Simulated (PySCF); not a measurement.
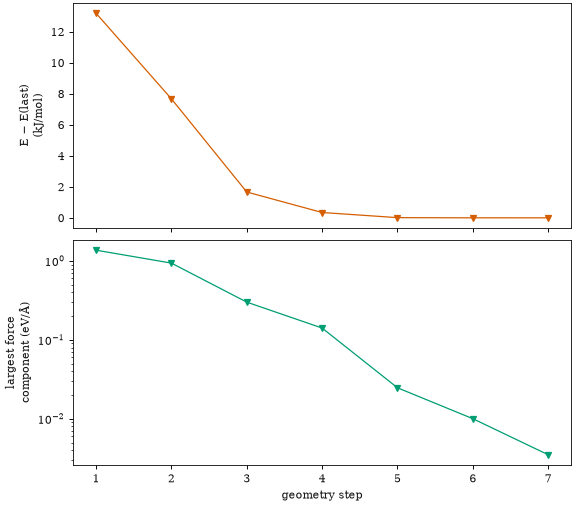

History of a geometry optimisation. The start has point group C2v, which is kept. A held symmetry can leave a saddle point.

System: BkH2 molecule, multiplicity 8.
Method: UKS-based PBE0, Bk Stuttgart RSC 1997 with ECP60, H def2-TZVP; non-relativistic Hamiltonian with scalar-relativistic core potentials; density fitting (PySCF).

**How did it end, and what did it gain?**

The optimisation met its thresholds at geometry 7, counting the start as the first. The energy fell by about 13 kJ/mol from the first step to the last. The largest force component goes from about 1.4 eV/Å at the start to 4 × 10⁻³ eV/Å at the end.

Time and hardware: the PySCF run behind this (3 atoms in its input) took 25 s of wall time on 4 threads (processor not recorded).
